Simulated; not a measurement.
**InBi (model cell, started as layered BN type): phonon inputs changed**

Aim: a phonon run on InBi (model cell, started as layered BN type) at the usual settings, then tests of other inputs against it.

Calculated with an electronic-structure code; DFT LDA, scalar-relativistic, plane waves, PAW.

The structure was built from a prototype and need not be the compound's stable phase.

### Step 1. The starting structure

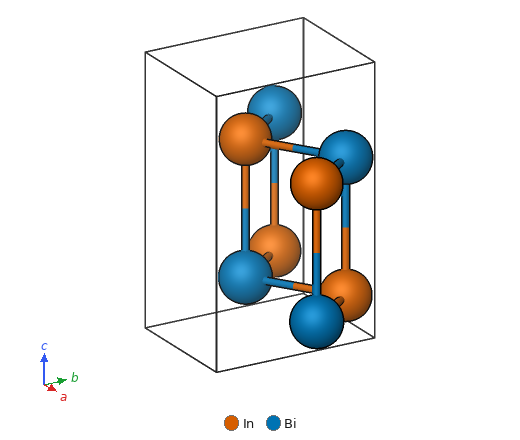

Start, viewed slightly off an axis; indium orange, bismuth blue. 2×1×1 cells are drawn.

### Step 2. Modes at Γ

The cell comes from relaxations at this level that are not shown. The zone centre comes first: it holds the modes that light can see, as far as symmetry allows. No field response is asked, since the mesh shows no gap.

Contents of input.yaml:

```yaml
crystal:
  lattice:
    - [5.1301852764, -2.998e-06, 0.0]
    - [-2.5650900419, 4.4428722745, 0.0]
    - [0.0, 0.0, 6.1452766574]
  atoms:
    - { symbol: In, position: [0.3333333333, 0.6666666667, 0.25] }
    - { symbol: In, position: [0.6666666667, 0.3333333333, 0.75] }
    - { symbol: Bi, position: [0.6666666667, 0.3333333333, 0.25] }
    - { symbol: Bi, position: [0.3333333333, 0.6666666667, 0.75] }
kpoints:
  mp_grid: { grid: [10, 10, 6] }
hamiltonian:
  xc: lda
scf:
  occupations: { method: methfessel_paxton, width: 0.15 }
output:
  eigenvalues: true
phonons:
  method: dfpt
```

Launch:

```sh
dft run input.yaml --threads 4 --pin off --max-ram 7168MiB --backend cpu --events-out ev --progress --plain --runs-dir out
```

Numbers of over 12 decimals in the logs are rounded to 6 here.

Log:

```text
Engine: dft, aarch64-unknown-linux-gnu
Pseudopotentials: kind: paw
Pseudopotential: In, paw, valence charge 13, recommended cutoff 420 eV (normal), In.paw
Pseudopotential: Bi, paw, valence charge 15, recommended cutoff 420 eV (normal), Bi.paw
Functional definition: SPW92
  exchange = slater_x
  correlation = pw_c
Crystal: 4 atoms, lattice volume = 140.068 Å³
Basis set: ecut = 420 eV, 2739 PW (Γ), exchange–correlation on 72×72×96 points (8 copies of the dense FFT grid, shifted against one another)
Bands: 34, of which v1, the nominal top of the filled ones, is band 28 counted from 1 (27 counted from 0)
Symmetry: 24 space group operations
k-points: 172 of 600 (irreducible under 2 space group operations, time reversal used)
Non-local potential: In, projectors of the file, l = 0: 2, l = 1: 2, l = 2: 2, l = 3: 2
Non-local potential: Bi, projectors of the file, l = 0: 2, l = 1: 2, l = 2: 2, l = 3: 2
PAW form: soft (Blöchl's): semilocal exchange-correlation on the pseudo side does not see the compensation charge
PAW frozen core: In, regenerated for the run's functional, and the local potential with it (the file was generated under x = pbe(κ = 0.804, μ = 0.219515), c = pbe(β = 0.066725))
PAW frozen core: Bi, regenerated for the run's functional, and the local potential with it (the file was generated under x = pbe(κ = 0.804, μ = 0.219515), c = pbe(β = 0.066725))
PAW one-centre angular grid: In, 590 points (default); XC on 64 Gauss nodes
PAW one-centre angular grid: Bi, 590 points (default); XC on 64 Gauss nodes
Initial density: superposition of atomic densities (neutral atoms: chi_scale 0, normalization atom), corrected by the library's trained network
Initial wavefunctions: pseudopotential atomic-orbital guess
Functional: x = slater, c = lda
SCF iter   1: F=—  HF=-35085.382763 eV  |F-HF|=—  |Δ(HF+E_count)|=         —  Δρ=5.81e-3  dr2=3.08e-2  ethr=1.77e-3  ⟨swp⟩=6.3  Hψ=25060  notcnv=0
preconditioner: auto → LDOS  [metal: Δε(μ)=0.016 eV  Ē_g=17.481 eV  σ=0.150 eV  W_gap=0.09  n_scr=22 (ndim 8)  ℏωp=23.5 eV  f_vac=0.116  D(μ)=2.64/eV (n_scr^D=20)  β→1.0]
SCF iter   2: F=—  HF=-35085.379023 eV  |F-HF|=—  |Δ(HF+E_count)|=   3.74e-3  S|Δr|=    0.00e0  Δρ=3.71e-3  dr2=1.39e-2  ethr=5.49e-5  ⟨swp⟩=2.2  Hψ=11753  notcnv=0
SCF iter   3: F=—  HF=-35085.372370 eV  |F-HF|=—  |Δ(HF+E_count)|=   6.65e-3  S|Δr|=    0.00e0  Δρ=5.46e-4  dr2=3.78e-4  ethr=2.49e-5  ⟨swp⟩=2.4  Hψ=9991  notcnv=0
SCF iter   4: F=—  HF=-35085.372271 eV  |F-HF|=—  |Δ(HF+E_count)|=   9.95e-5  S|Δr|=    0.00e0  Δρ=7.60e-5  dr2=1.49e-5  ethr=6.75e-7  ⟨swp⟩=2.0  Hψ=8746  notcnv=0
SCF iter   5: F=—  HF=-35085.372270 eV  |F-HF|=—  |Δ(HF+E_count)|=   9.80e-7  S|Δr|=    0.00e0  Δρ=2.76e-5  dr2=8.25e-7  ethr=2.66e-8  ⟨swp⟩=2.0  Hψ=10552  notcnv=0
SCF iter   6: F=—  HF=-35085.372270 eV  |F-HF|=—  |Δ(HF+E_count)|=   2.34e-7  S|Δr|=    0.00e0  Δρ=3.75e-6  dr2=2.23e-8  ethr=1.47e-9  ⟨swp⟩=2.0  Hψ=10476  notcnv=0
SCF iter   7: F=—  HF=-35085.372270 eV  |F-HF|=—  |Δ(HF+E_count)|=  1.53e-10  S|Δr|=    0.00e0  Δρ=8.30e-7  dr2=9.67e-10  ethr=3.99e-11  ⟨swp⟩=2.0  Hψ=9966  notcnv=0
SCF iter   8: F=-35085.372270 eV  HF=-35085.372270 eV  |F-HF|=7.28e-12  |Δ(HF+E_count)|=  8.73e-11  S|Δr|=    0.00e0  Δρ=6.79e-8  dr2=7.30e-12  ethr=1.00e-12  ⟨swp⟩=10.3  Hψ=38799  notcnv=0
SCF 1 converged in 8 iterations: F = -35085.372270 eV  dr2 = 7.30e-12
  greatest PAW one-centre occupation: 0.987 electrons in one spin orbital (limit 2), on the Bi atom at site 3 (counted from 0), in its partial waves of l = 2
DFPT response loops at Γ: preconditioner auto → Kerker (q_TF=auto, 2.342 Å⁻¹) (partly filled bands, converged f_vac=0.112); β = 1.00, the filter's whole step (`scf.mixing.beta` (0.50) is not read by the response loops under this deck's `scf.mixing.preconditioner`; to damp them name `kerker` or `kerker_dos`, under which they read `scf.mixing.beta`, and type it under 1.00, their step now; both keys bind the ground state too); Broyden in place of MSR1
SCF converged after 8 iterations
Stability not checked: this state was not tested for a lower state beside it, because cold or Methfessel-Paxton smearing, or corrected tetrahedra, fill the levels in a way that the test cannot read (fill_not_monotonic; see scf.lower_state_search)
Free energy (F): -35085.372270 eV
Harris-Foulkes:  -35085.372270 eV  (|F-HF|=7.28e-12)
Internal energy: -35085.372880 eV  (E = F + TS)
E sigma→0 (E₀):  -35085.372423 eV
Entropy (-TS):   0.000610 eV (0.153 meV/atom)
Fermi energy:    7.649851 eV
Step filling:    the computed levels leave a gap of 0.0041 eV = 0.0 smearing widths at the electron count; against every level under it full and every level over it empty, smearing changes F+E_penalty+E_count by +1.457 meV and its σ→0 estimate by +1.304 meV
--- Per-component energies (eV) ---
  E_band       = -382.062951
  E_kinetic    = 1094.928138
  E_local      = -6176.906476  (includes V_loc(G=0)·N_el)
  E_nonlocal   = 1864.482894
  E_hartree    = 2253.824973
  E_xc         = -728.273769
  E_vxc        = -491.682680  (∫ρ·V_xc dr)
  E_paw        = -28734.135294  (= ΣΔE_a)
  E_vpaw       = -1180.533830  (= ΣTr[D̂ρ^β])
  E_aug_tail   = -0.001019  (compensation charges beyond the density's cutoff)
  E_ewald      = -4659.851631
  E_core_change = 0.559303  (= ΣΔE_core)
  E_smearing   = 0.000610  (= −TS)
  E_closure    = 0.000000  (closes the sum)
  Σ components = -35085.372270   (vs F -35085.372270, Δ=0.00e0)
--- Band table (eV; the first three rows and the last of 172) ---
  k-point 0: bands = [... 24 lower, 5.6814, 5.6814, 5.9525, 7.6435, 7.7147, 7.7147, 9.8628, 9.8628, ... 2 higher]
  k-point 1: bands = [... 24 lower, 5.2436, 5.7914, 5.7914, 7.5522, 7.5522, 8.6388, 9.8855, 9.8855, ... 2 higher]
  k-point 2: bands = [... 24 lower, 6.1070, 6.1070, 6.3984, 7.1180, 7.1180, 10.0085, 10.0825, 10.0825, ... 2 higher]
  k-point 171: bands = [... 24 lower, 4.3210, 5.3374, 6.3538, 6.5735, 8.3200, 10.0791, 10.6052, 11.9803, ... 2 higher]
--- Phonons (Γ-DFPT): 4 representative perturbations + reference, on 172 of 600 k-points (Σ response iterations 12) ---
  k mesh reduced under 2 symmetry operations, with k and −k counted as one. Each operation leaves every solved perturbation unchanged. A smaller set is not used because it would not reduce the number of displacements times k-points to solve
  ASR residual: 5.638e-5 → 0.000e0 eV/Å²; symmetrization residual: 1.678e-4 eV/Å²
  ASR residual per site (eV/Å²): 5.64e-5 5.64e-5 8.95e-6 8.95e-6
  Γ frequencies (cm⁻¹): -13.22 -13.22 -13.12 0.00 0.00 0.00 100.45 110.02 127.92 127.92 130.54 130.54
  non-analytic LO–TO correction: not included (Born effective charges unavailable; polar crystals: no LO–TO splitting at Γ)
```

It took 100 s on 4 threads of Arm Neoverse V2, shared host; peak memory 2.9 GiB.

In the SCF lines HF is the Harris–Foulkes energy and dr2 the Hartree energy of the density residual, in eV; the loop may stop once dr2 is under the threshold and the program's other checks hold. Hψ counts applications of the Hamiltonian.

Numbers from this step:

- volume per atom: 35.02 Å³
- gap on the k-mesh: 0 eV
- sum-rule residual before enforcement: 5.64e-5 eV/Å²
- point group: 6/mmm
- highest optical mode at the zone centre (no LO-TO term): 130.5 cm⁻¹
- lowest optical zone-centre mode: -13.22 cm⁻¹

Patterns of degenerate modes are one choice out of their space. Modes at Γ, with each element's share of the kinetic energy (negative means imaginary):

| mode | frequency (cm⁻¹) | symmetry | In % | Bi % |
| --- | --- | --- | --- | --- |
| 1 | -13.2 | E2g | 39 | 61 |
| 2 | -13.2 | E2g | 39 | 61 |
| 3 | -13.1 | B1g | 41 | 59 |
| 4 | 0.0 | acoustic | 35 | 65 |
| 5 | 0.0 | acoustic | 35 | 65 |
| 6 | 0.0 | acoustic | 35 | 65 |
| 7 | 100.5 | A2u | 65 | 35 |
| 8 | 110.0 | B1g | 59 | 41 |
| 9 | 127.9 | E1u | 65 | 35 |
| 10 | 127.9 | E1u | 65 | 35 |
| 11 | 130.5 | E2g | 61 | 39 |
| 12 | 130.5 | E2g | 61 | 39 |

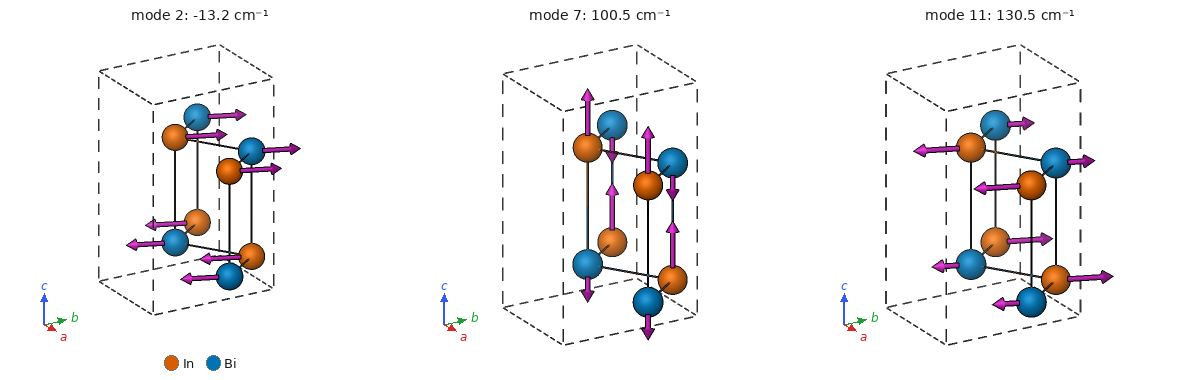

Displacement patterns of modes 2, 7 and 11 at Γ; arrows are exaggerated. 2×1×1 cells are drawn.

Before it was imposed, the acoustic sum rule was missed by 5.6e-5 eV/Å². Small misses are needed for a sound result but don't prove that mesh and cutoff are converged. The lowest optical mode is imaginary, 13.2i cm⁻¹, so the energy falls along it.

### Step 3. Phonons on a q mesh

The mesh has a single point along some directions, so zone-edge points there are not solved. Linear response on a 2×2×1 q mesh gives force constants as far as a supercell of that size would.

Edit input.yaml of step 2 so:

```diff
@@ -20 +20,9 @@
   method: dfpt
+  qmesh: [2, 2, 1]
+  temperatures: { t_max: 1000, t_step: 50 }
+  qpath:
+    path:
+      - [[0.0, 0.0, 0.0], [0.5, 0.0, 0.0], [0.33333333, 0.33333333, 0.0], [0.0, 0.0, 0.0], [0.0, 0.0, 0.5], [0.5, 0.0, 0.5], [0.33333333, 0.33333333, 0.5], [0.0, 0.0, 0.5]]
+      - [[0.5, 0.0, 0.5], [0.5, 0.0, 0.0]]
+      - [[0.33333333, 0.33333333, 0.5], [0.33333333, 0.33333333, 0.0]]
+    npoints: 10
```

Log:

```text
[...]
Crystal: 4 atoms, lattice volume = 140.068 Å³
Basis set: ecut = 420 eV, 2739 PW (Γ), exchange–correlation on 72×72×96 points (8 copies of the dense FFT grid, shifted against one another)
Bands: 34, of which v1, the nominal top of the filled ones, is band 28 counted from 1 (27 counted from 0)
Symmetry: 24 space group operations
k-points: 56 of 600
[...]
SCF iter   1: F=—  HF=-35085.382744 eV  |F-HF|=—  |Δ(HF+E_count)|=         —  Δρ=5.81e-3  dr2=3.07e-2  ethr=1.77e-3  ⟨swp⟩=6.4  Hψ=8095  notcnv=0
[...]
SCF iter   8: F=-35085.372270 eV  HF=-35085.372270 eV  |F-HF|=7.28e-12  |Δ(HF+E_count)|=  8.00e-11  S|Δr|=    0.00e0  Δρ=6.70e-8  dr2=6.99e-12  ethr=1.00e-12  ⟨swp⟩=10.2  Hψ=12389  notcnv=0
SCF 1 converged in 8 iterations: F = -35085.372270 eV  dr2 = 6.99e-12
[...]
phonons: the bands overlap, so this run is a metal and interpolates without the dipole-dipole term. If the crystal is really an insulator or semiconductor, its LO-TO splitting is missing
NSCF: frozen V_eff on 56 k-points
[...]
DFPT response loops at q = (0, 0, 0) (fractional): preconditioner auto → Kerker (q_TF=auto, 2.342 Å⁻¹) (partly filled bands, converged f_vac=0.112); β = 1.00, the filter's whole step (`scf.mixing.beta` (0.50) is not read by the response loops under this deck's `scf.mixing.preconditioner`; to damp them name `kerker` or `kerker_dos`, under which they read `scf.mixing.beta`, and type it under 1.00, their step now; both keys bind the ground state too); Broyden in place of MSR1
[...]
SCF converged after 8 iterations
[...]
Free energy (F): -35085.372270 eV
[...]
Internal energy: -35085.372880 eV  (E = F + TS)
E sigma→0 (E₀):  -35085.372423 eV
Entropy (-TS):   0.000610 eV (0.153 meV/atom)
Fermi energy:    7.649851 eV
[...]
--- Band table (eV; the first three rows and the last of 56) ---
  k-point 0: bands = [... 24 lower, 5.6814, 5.6814, 5.9525, 7.6435, 7.7147, 7.7147, 9.8628, 9.8628, ... 2 higher]
  k-point 1: bands = [... 24 lower, 5.2436, 5.7914, 5.7914, 7.5522, 7.5522, 8.6388, 9.8855, 9.8855, ... 2 higher]
  k-point 2: bands = [... 24 lower, 6.1070, 6.1070, 6.3984, 7.1180, 7.1180, 10.0085, 10.0825, 10.0825, ... 2 higher]
  k-point 55: bands = [... 24 lower, 4.8947, 4.8947, 8.4523, 8.4523, 10.1735, 10.1735, 10.5087, 10.5087, ... 2 higher]
--- Phonons (Γ-DFPT): 4 representative perturbations + reference (Σ response iterations 12) ---
  ASR residual: 6.747e-5 → 0.000e0 eV/Å²; symmetrization residual: 4.177e-5 eV/Å²
  ASR residual per site (eV/Å²): 6.75e-5 6.75e-5 1.83e-5 1.83e-5
[...]
--- Phonons (arbitrary-q DFPT): 2 irreducible q on the 2×2×1 mesh ---
  q = [0.0000, 0.0000, 0.0000] (star 1, of the zone-centre solve; hermiticity 1.75e-5, symmetrization 1.17e-6): -13.22 -13.22 -13.12 -0.00 0.00 0.00 100.45 110.02 127.92 127.92 130.54 130.54
  q = [0.0000, -0.5000, 0.0000] (star 3, 6 solved perturbations in 1080 linear systems a pass and spin channel, the states on 208 of 600 k-point pairs; hermiticity 3.02e-5, symmetrization 6.36e-6): -16.45 6.54 19.71 23.81 67.82 76.54 98.44 102.02 104.43 106.90 118.72 124.16
  sum rule: each row above includes the acoustic sum rule's correction from the zone centre's row sums; it moved no ω² by more than (0.40 cm⁻¹)²
  mesh force constants: q→R imaginary residual 2.03e-17; ASR residual 6.747e-5 → 0.000e0 eV/Å²; symmetrization residual 6.217e-15 eV/Å²
  interpolated dispersion: 93 rows × 12 modes
  density of states and harmonic sums: on the 14×14×10 q-mesh, interpolated from the force constants of a 2×2×1 supercell (no non-analytic term)
  largest difference from the sums on the solved wave vectors: F 3.09e-1 eV, S 4.29e-4 and C_V 1.19e-4 eV/K
  zero-point energy: 0.053970 eV/cell   skipped modes (ω ≤ 0): 159, of them read as no rigid motion or as one in doubt: 156 (8.663e-1 modes/cell left out, lowest -16.89 cm⁻¹)   left out of the sums: 7.23e-2 of the cell's modes: C_V's classical limit lies that fraction below 3 k_B per atom; for a crystal, a wire or a layer, F and S can be off by more, and a phonons.interpolated_qmesh denser along its periods is the remedy for the sampling
```

The job ended after 3.6 min (4 threads; peak memory 2.7 GiB).

Numbers from this step:

- sum-rule residual before enforcement: 6.75e-5 eV/Å²
- lowest mode on the q mesh (acoustic modes at Γ apart): -16.45 cm⁻¹
- highest frequency at a solved wavevector (no LO-TO term at Γ): 130.5 cm⁻¹

Frequencies (cm⁻¹) solved at each irreducible wavevector; negative means imaginary. Frequencies by wavevector, by row:

| q in reciprocal lattice units | star | mode 1 | mode 2 | mode 3 | mode 4 | mode 10 | mode 11 | mode 12 |
| --- | --- | --- | --- | --- | --- | --- | --- | --- |
| 0 0 0 | 1 | -13.2 | -13.2 | -13.1 | 0 | 127.9 | 130.5 | 130.5 |
| 0 -0.5 0 | 3 | -16.4 | 6.5 | 19.7 | 23.8 | 106.9 | 118.7 | 124.2 |

Symmetry leaves 2 wavevectors to solve. The lowest mode among them, the acoustic zeros apart, lies at q = (0, -0.5, 0) and is imaginary, 16.4i cm⁻¹, so the energy falls along it.

### Step 4. Test: one atom moved

The change under test: one atom moved. Away from rest the second derivatives are not those of a minimum. Against the base run the input also has no q mesh and a cap on SCF iterations.

Contents of input.yaml:

```yaml
crystal:
  lattice:
    - [5.1301852764, -2.998e-06, 0.0]
    - [-2.5650900419, 4.4428722745, 0.0]
    - [0.0, 0.0, 6.1452766574]
  atoms:
    - { symbol: In, position: [0.3489273173, 0.6666666772, 0.25] }
    - { symbol: In, position: [0.6666666667, 0.3333333333, 0.75] }
    - { symbol: Bi, position: [0.6666666667, 0.3333333333, 0.25] }
    - { symbol: Bi, position: [0.3333333333, 0.6666666667, 0.75] }
kpoints:
  mp_grid: { grid: [10, 10, 6] }
hamiltonian:
  xc: lda
scf:
  occupations: { method: methfessel_paxton, width: 0.15 }
  max_iter: 100
output:
  eigenvalues: true
phonons:
  method: dfpt
```

Log:

```text
zone centre: on kpoints.mp_grid the ground state, and the responses unless they are solved on pairs of k-points, stand on 208 of the mesh's 600 k-points, reduced under 2 symmetry operations, with k and −k counted as one. Each operation leaves every solved displacement unchanged or reverses it
[...]
Crystal: 4 atoms, lattice volume = 140.068 Å³
Basis set: ecut = 420 eV, 2739 PW (Γ), exchange–correlation on 72×72×96 points (8 copies of the dense FFT grid, shifted against one another)
Bands: 34, of which v1, the nominal top of the filled ones, is band 28 counted from 1 (27 counted from 0)
Symmetry: 2 space group operations
k-points: 208 of 600 (time reversal used)
[...]
SCF iter   1: F=—  HF=-35085.368355 eV  |F-HF|=—  |Δ(HF+E_count)|=         —  Δρ=5.79e-3  dr2=3.07e-2  ethr=1.77e-3  ⟨swp⟩=6.4  Hψ=29361  notcnv=0
[...]
SCF iter  10: F=-35085.358171 eV  HF=-35085.358171 eV  |F-HF|=7.28e-12  |Δ(HF+E_count)|=  7.28e-12  S|Δr|=    0.00e0  Δρ=3.71e-8  dr2=2.17e-12  ethr=1.00e-12  ⟨swp⟩=10.7  Hψ=36839  notcnv=0
SCF 1 converged in 10 iterations: F = -35085.358171 eV  dr2 = 2.17e-12
[...]
SCF converged after 10 iterations
[...]
Free energy (F): -35085.358171 eV
[...]
Internal energy: -35085.358209 eV  (E = F + TS)
E sigma→0 (E₀):  -35085.358181 eV
Entropy (-TS):   0.000038 eV (0.009 meV/atom)
Fermi energy:    7.650673 eV
[...]
--- Band table (eV; the first three rows and the last of 208) ---
  k-point 0: bands = [... 24 lower, 5.6010, 5.7464, 5.9680, 7.6478, 7.6480, 7.7806, 9.7758, 9.9514, ... 2 higher]
  k-point 1: bands = [... 24 lower, 5.2413, 5.7192, 5.8673, 7.4822, 7.6238, 8.6417, 9.7919, 9.9777, ... 2 higher]
  k-point 2: bands = [... 24 lower, 6.0214, 6.1687, 6.4128, 7.0472, 7.1972, 9.9600, 10.0235, 10.1780, ... 2 higher]
  k-point 207: bands = [... 24 lower, 5.6848, 5.7389, 7.2769, 7.3016, 9.3494, 9.3619, 10.3661, 10.4330, ... 2 higher]
[...]
ASR residual: 1.098e-4 → 0.000e0 eV/Å²; symmetrization residual: 5.259e-5 eV/Å²
  ASR residual per site (eV/Å²): 4.54e-5 3.18e-5 1.10e-4 4.12e-5
[...]
```

Run time: 4.9 min. Hardware: 4 threads; peak memory 3.4 GiB; 19 min of CPU time.

The run finished. A setting was moved off its sound value on purpose, so it serves as a test and not as the result.

The fault put into the input: an atom off its rest position.

(Continued in part 2 of 2.)

[Logs are printed without paths, hosts, clocks, repeated set-up lines and the standing remarks that a program may print on its own settings, such as how far it seeks lower states.]

[Hosts, paths, dates, database ids (printed as entryN), source tags and the programs' standing remarks are cut or masked in the printed files.]
